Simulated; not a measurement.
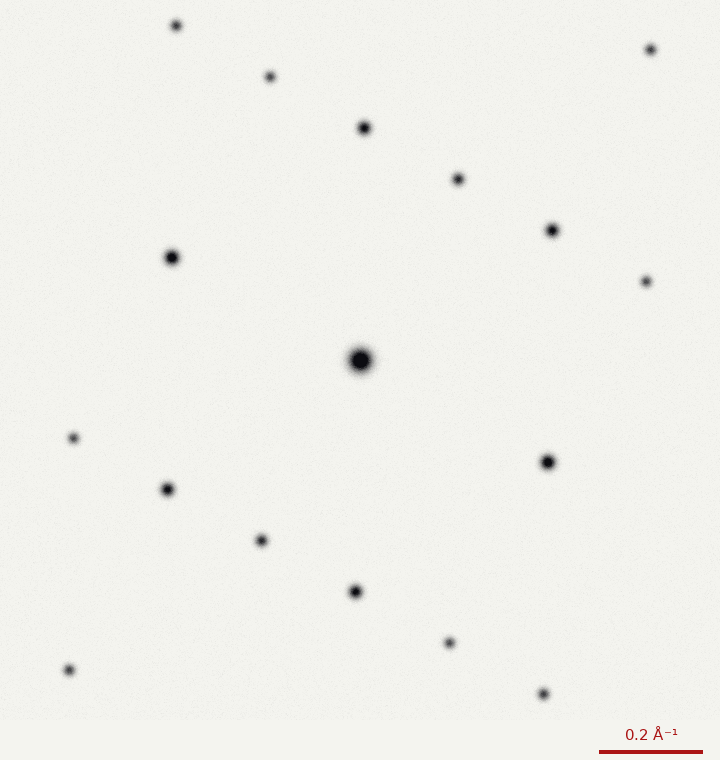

Computed electron diffraction pattern, 100 kV, single scattering only, B = 0.5 Å².

It belongs to SbW3, space group Pmmn (No. 59), a = 4.79 Å, b = 5.65 Å, c = 4.98 Å. Structure: the geometry relaxed with DFT, PAW plane waves, r2scan; the starting structure was generated, so it need not be a known form of this composition.

```
W Sb
1.0
     4.78692    0.00000    0.00000
     0.00000    5.64844    0.00000
     0.00000    0.00000    4.98117
W Sb
6 2
Direct
  0.00000 0.74877 0.33018
  0.00000 0.25123 0.33018
  0.50000 0.24877 0.66982
  0.50000 0.75123 0.66982
  0.50000 0.00000 0.18142
  0.00000 0.50000 0.81858
  0.00000 0.00000 0.83639
  0.50000 0.50000 0.16361
```

**Which low-index zone axis gives this pattern?**

The spots form a rectangular net whose two shortest vectors correspond to d = 4.79 Å and 2.49 Å, 90.0° apart. They index as 1 0 0 (itself extinct) and 0 0 2, so the zone axis is ±[010]. The zone [012] gives nearly the same net, so geometry alone does not settle it; this pattern was computed for [010].

**Which reflections of this zone are missing, and why?**

A screw axis and a glide plane both extinguish reflections such as 1 0 0, 3 0 0; reflections such as 0 0 1, 1 0 -1, 1 0 1 are allowed by the space group alone, but for these atoms absent or too weak to see. In a thicker crystal double diffraction can put intensity into those places emptied by glide planes or screw axes that lie on the net of the visible spots, but never into those emptied by centring.

The run behind this (8 atoms in its input) took 3.4 min on 2 threads of Arm Neoverse V2. The command was `dft run input.yaml --threads 2 --pin off --max-ram 3584MiB --backend cpu --events-out ev --progress --plain --runs-dir out`. The host was shared, and the program was a development build.
